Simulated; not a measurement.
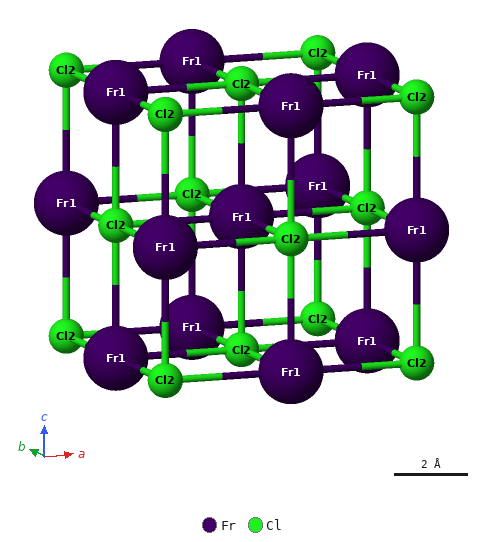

**Figure 1.** The structure (ball-and-stick view of the cell 4 times as large as that of the calculation, set on its symmetry axes, seen slightly off an axis; atoms are numbered from 1 in the order of the input). Near neighbours in the crystal (not all of them lie inside the picture): Fr has 6 Cl at 3.72 Å; Cl has 6 Fr at 3.72 Å.

Single-point calculation of FrCl

- system: FrCl (Fm-3m, 2 atoms in the cell)
- method: DFT PBEsol, scalar-relativistic, plane waves, PAW, no spin polarisation

The structure was built on a prototype by a generator; it need not be a known phase. It belongs to a series of runs on one base structure; here: volume 51.525 Å³/atom. Figures and captions count atoms from 1; the log counts them from 0 in places.

Input file:
```yaml
crystal:
  lattice:
    - [0.0, 3.7211091351, 3.7211091351]
    - [3.7211091351, 0.0, 3.7211091351]
    - [3.7211091351, 3.7211091351, 0.0]
  atoms:
    - { symbol: Fr, position: [0.5, 0.5, 0.5] }
    - { symbol: Cl, position: [0.0, 0.0, 0.0] }
basis:
  ecutwfc: 600
  ecutrho_ratio: 5
kpoints:
  mp_grid: { grid: [4, 4, 4] }
hamiltonian:
  xc: pbesol
scf:
  occupations: { method: gaussian, width: 0.05 }
output:
  forces: true
  stress: true
  eigenvalues: true
```

Machine: 4 threads of Arm Neoverse V2, 24 GiB of memory available, shared host.

Run as:
```bash
dft run input.yaml --threads 4 --pin off --max-ram 8192MiB --backend cpu --events-out ev --progress --plain --runs-dir out
```

Log:
```
Engine: dft, aarch64-unknown-linux-gnu
Pseudopotentials: kind: paw
Pseudopotential: Fr, paw, valence charge 19, recommended cutoff 480 eV (normal), Fr.paw
Pseudopotential: Cl, paw, valence charge 7, recommended cutoff 420 eV (normal), Cl.paw
Functional definition: PBEsol
  exchange = pbesol_x
  correlation = pbesol_c
Crystal: 2 atoms, lattice volume = 103.050 Å³
Basis set: ecut = 600 eV, 3479 PW (Γ), exchange–correlation on 96×96×96 points (8 copies of the dense FFT grid, shifted against one another)
Bands: 17, of which v1, the nominal top of the filled ones, is band 13 counted from 1 (12 counted from 0)
Symmetry: 48 space group operations
Space group: Fm-3m (ITA 225), of the structure as read, at distance tolerance 4.7e-5 Å
k-points: 8 of 64
Non-local potential: Fr, projectors of the file, l = 0: 3, l = 1: 3, l = 2: 3, l = 3: 3
Non-local potential: Cl, projectors of the file, l = 0: 2, l = 1: 2, l = 2: 2
PAW form: soft (Blöchl's): semilocal exchange-correlation on the pseudo side does not see the compensation charge
PAW frozen core: Fr, regenerated for the run's functional, and the local potential with it (the file was generated under x = pbe(κ = 0.804, μ = 0.2195149727645171), c = pbe(β = 0.06672455060314922))
PAW frozen core: Cl, regenerated for the run's functional, and the local potential with it (the file was generated under x = pbe(κ = 0.804, μ = 0.2195149727645171), c = pbe(β = 0.06672455060314922))
PAW one-centre angular grid: Fr, 590 points (default); XC on 64 Gauss nodes
PAW one-centre angular grid: Cl, 110 points (default); XC on 64 Gauss nodes
Initial density: superposition of atomic densities (chi_scale 0.1, normalization cell, long waves kept (reshape's long-wave potential 0.00 eV rms))
Initial wavefunctions: pseudopotential atomic-orbital guess
Functional: x = pbesol(κ = 0.804, μ = 0.12345679012345678), c = pbesol(β = 0.046)
SCF iter   1: F=—  HF=-15611.157876 eV  |F-HF|=—  |Δ(HF+E_count)|=         —  Δρ=5.00e-2  dr2=5.46e0  ethr=3.10e-3  ⟨swp⟩=6.0  Hψ=768  notcnv=0
preconditioner: auto → none  [insulator: Δε(μ)=1.859 eV  Ē_g=10.493 eV  σ=0.050 eV  W_gap=1.00  n_scr=14 (ndim 8)  ℏωp=13.7 eV  f_vac=0.063  D(μ)=0.00/eV (n_scr^D=0)  ε∞_Penn≈2.7]
SCF iter   2: F=—  HF=-15609.446270 eV  |F-HF|=—  |Δ(HF+E_count)|=    1.71e0  Δρ=2.05e-2  dr2=7.21e-1  ethr=3.10e-3  ⟨swp⟩=4.8  Hψ=412  notcnv=0
SCF iter   3: F=—  HF=-15609.228232 eV  |F-HF|=—  |Δ(HF+E_count)|=   2.18e-1  Δρ=4.79e-3  dr2=3.23e-2  ethr=2.77e-3  ⟨swp⟩=2.4  Hψ=229  notcnv=0
SCF iter   4: F=—  HF=-15609.237625 eV  |F-HF|=—  |Δ(HF+E_count)|=   9.39e-3  Δρ=1.43e-3  dr2=1.76e-3  ethr=1.24e-4  ⟨swp⟩=3.1  Hψ=319  notcnv=0
SCF iter   5: F=—  HF=-15609.240608 eV  |F-HF|=—  |Δ(HF+E_count)|=   2.98e-3  Δρ=2.60e-4  dr2=1.17e-4  ethr=6.76e-6  ⟨swp⟩=2.0  Hψ=223  notcnv=0
SCF iter   6: F=—  HF=-15609.240702 eV  |F-HF|=—  |Δ(HF+E_count)|=   9.39e-5  Δρ=2.73e-5  dr2=4.64e-7  ethr=4.49e-7  ⟨swp⟩=2.0  Hψ=201  notcnv=0
SCF iter   7: F=—  HF=-15609.240746 eV  |F-HF|=—  |Δ(HF+E_count)|=   4.48e-5  Δρ=4.77e-6  dr2=1.20e-8  ethr=3.85e-10  ⟨swp⟩=9.0  Hψ=885  notcnv=0
SCF iter   8: F=-15609.240746 eV  HF=-15609.240746 eV  |F-HF|=5.11e-10  |Δ(HF+E_count)|=   6.51e-8  Δρ=3.20e-7  dr2=6.85e-11  ethr=4.62e-11  ⟨swp⟩=2.0  Hψ=435  notcnv=0
SCF 1 converged in 8 iterations: F = -15609.240746 eV  dr2 = 6.85e-11
  greatest PAW one-centre occupation: 0.994 electrons in one spin orbital (limit 2), on the Fr atom at site 0 (counted from 0), in its partial waves of l = 2
SCF converged after 8 iterations
Free energy (F): -15609.240746 eV
Harris-Foulkes:  -15609.240746 eV  (|F-HF|=5.11e-10)
Internal energy: -15609.240746 eV  (E = F + TS)
E sigma→0 (E₀):  -15609.240746 eV
Fermi energy:    3.497156 eV
--- Per-component energies (eV) ---
  E_band       = -561.184545
  E_kinetic    = 418.467387
  E_local      = -3234.804253  (includes V_loc(G=0)·N_el)
  E_nonlocal   = 393.272582
  E_hartree    = 1279.164580
  E_xc         = -686.266261
  E_vxc        = -290.149358  (∫ρ·V_xc dr)
  E_paw        = -11680.357497  (= ΣΔE_a)
  E_vpaw       = -406.300364  (= ΣTr[D̂ρ^β])
  E_aug_tail   = 0.000186  (compensation charges beyond the density's cutoff)
  E_ewald      = -2098.995770
  E_core_change = 0.278299  (= ΣΔE_core)
  E_smearing   = -0.000000  (= −TS)
  E_closure    = 0.000000  (closes the sum)
  Σ components = -15609.240746   (vs F -15609.240746, Δ=0.00e0)
--- Forces (eV/Å), atoms counted from 1 ---
  atom   1  Fr     0.00000000     0.00000000     0.00000000
  atom   2  Cl    -0.00000000     0.00000000     0.00000000
  max |Σ_I F_I| component: 6.11e-29 eV/Å
--- Stress (GPa, compression-positive) ---
       -1.519956       0.000000      -0.000000
        0.000000      -1.519956      -0.000000
        0.000000      -0.000000      -1.519956
  P = ⅓ Tr σ = -1.5200 GPa (-15.200 kbar)
--- Band table (eV; the first three rows and the last of 8) ---
  k-point 0: bands = ["-48.7387", "-48.7387", "-48.7387", "-48.7361", "-48.7361", "-19.7967", "-10.3078", "-3.4532", "-3.4532", "-3.4532", "1.4562", "1.4562", "1.4562", "5.4941", "8.4027", "8.4027", "8.4027"]
  k-point 1: bands = ["-48.7387", "-48.7387", "-48.7387", "-48.7361", "-48.7361", "-19.7915", "-10.3163", "-3.5279", "-3.4592", "-3.4592", "1.1614", "1.3264", "1.3264", "6.6114", "8.1967", "8.9771", "8.9771"]
  k-point 2: bands = ["-48.7387", "-48.7387", "-48.7387", "-48.7361", "-48.7361", "-19.7864", "-10.3249", "-3.6013", "-3.4651", "-3.4651", "0.9326", "1.2042", "1.2042", "7.7913", "8.8032", "9.8908", "9.8908"]
  k-point 7: bands = ["-48.7387", "-48.7387", "-48.7387", "-48.7361", "-48.7361", "-19.7834", "-10.3068", "-3.7074", "-3.7074", "-3.4944", "1.1524", "1.4789", "1.4789", "8.1223", "8.1223", "9.0611", "9.3428"]
```

Results in brief:

| quantity | value |
| --- | --- |
| outcome | converged |
| space group (tolerance 0.01 Å) | Fm-3m (225) |
| electrons treated | 26 |
| free energy | −15609.2407 eV |
| Fermi energy | 3.497 eV |
| gap on the k-point mesh | 3.99 eV |
| pressure | −1.52 GPa |
| largest force (length of the vector) | under 0.001 eV/Å |
| wall time | 0.8 s (CPU time 2.5 s) |
| peak memory | 0.55 GiB |

Notes:

Spin–orbit coupling is left out, which matters for Fr.
